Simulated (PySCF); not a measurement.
**CuH: density, localisation and related maps**

```xyz
2

Cu    0.0000    0.0000   -0.0231
H     0.0000    0.0000    1.4409
```

The calculation used PBE0/cc-pVDZ(-PP), non-relativistic Hamiltonian with scalar-relativistic core potentials where named, at a bond length of 1.464 Å in PySCF 2.14.0.

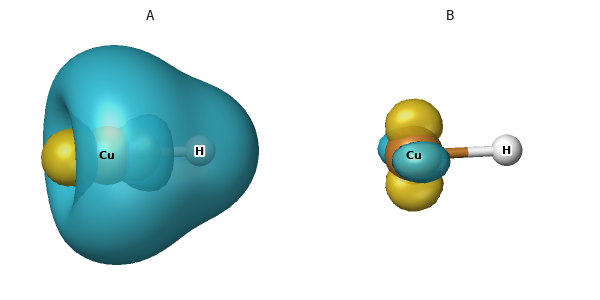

Figure 1. Two frontier orbitals, each drawn at the value that holds 80 % of its norm (yellow and cyan are the two phases), in no order; of a degenerate pair one member is drawn.

### Label each orbital by symmetry, say whether it is occupied, and order them by energy.

Orbital B: δ, occupied, −7.30 eV; almost wholly on Cu.
Orbital A: σ, occupied, −6.38 eV; mainly on Cu (90 %).

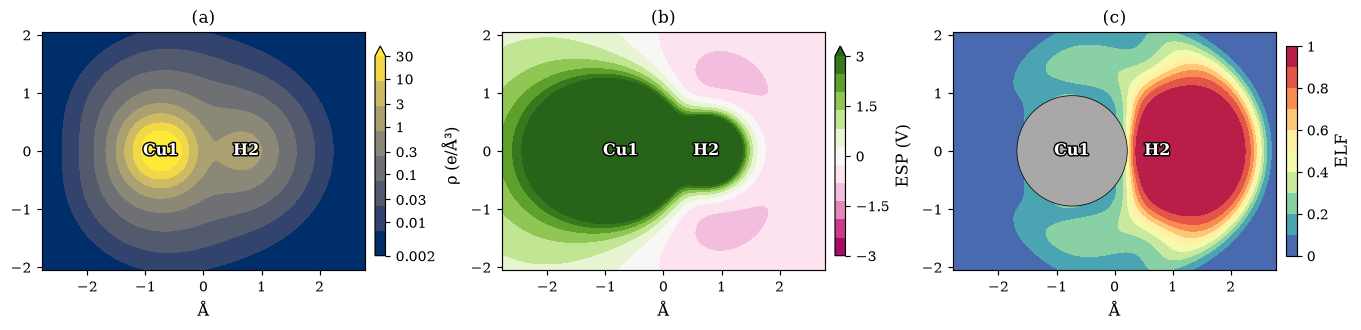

Figure 2. (a) total electron density; (b) electrostatic potential; (c) ELF on a plane that holds the molecular axis. Grey discs cover the atomic cores in the ELF map.

### What does the map show?

Atoms in the plane: Cu and H.
Cu–H (1.46 Å): ρ at the midpoint is about 1.5 e/Å³; the ELF climbs to about 1 towards the hydrogen.
In this plane, outside the dense part of the molecule, the potential is most negative (−1.0 V) near H2.

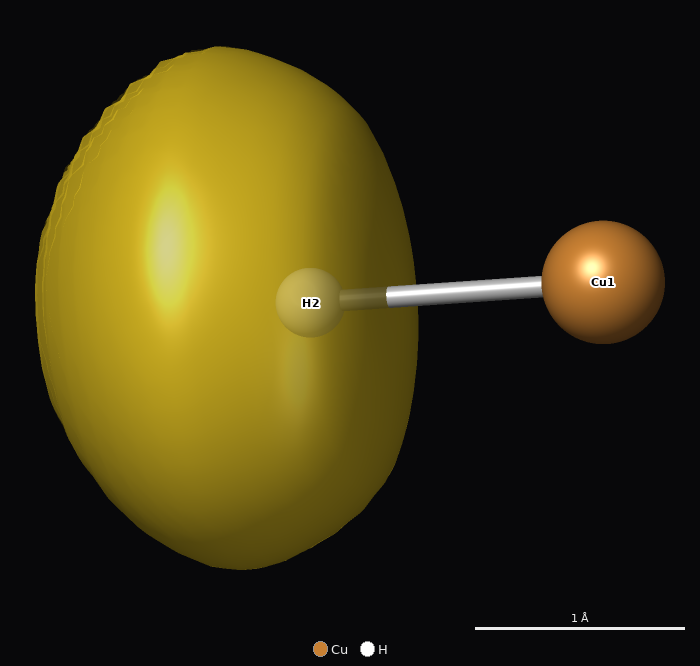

Figure 3. Isosurface of the ELF at 0.75 (yellow), seen from one side. Core shells and regions of very low density are left out.

### Where are the electrons localised?

The ELF exceeds this value in one region around a hydrogen nucleus.

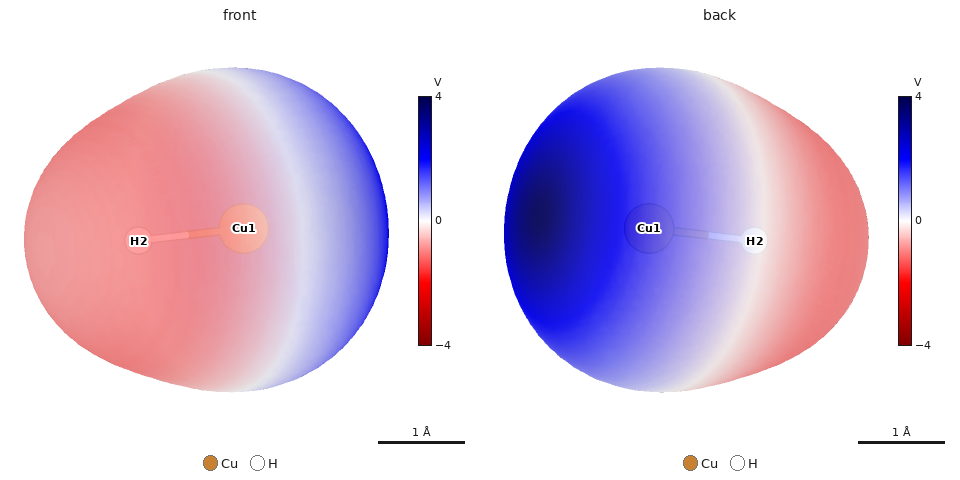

Figure 4. The molecular electrostatic potential painted on the density surface at 0.002 e/bohr³, seen from the front and from behind; red is negative and blue positive.

### Which sites attract a positive test charge, and which a negative one?

A positive charge is drawn to the negative regions and a negative charge to the positive ones. The most negative region (about −0.9 V) lies over H2, the most positive (about +3.8 V) over Cu1.
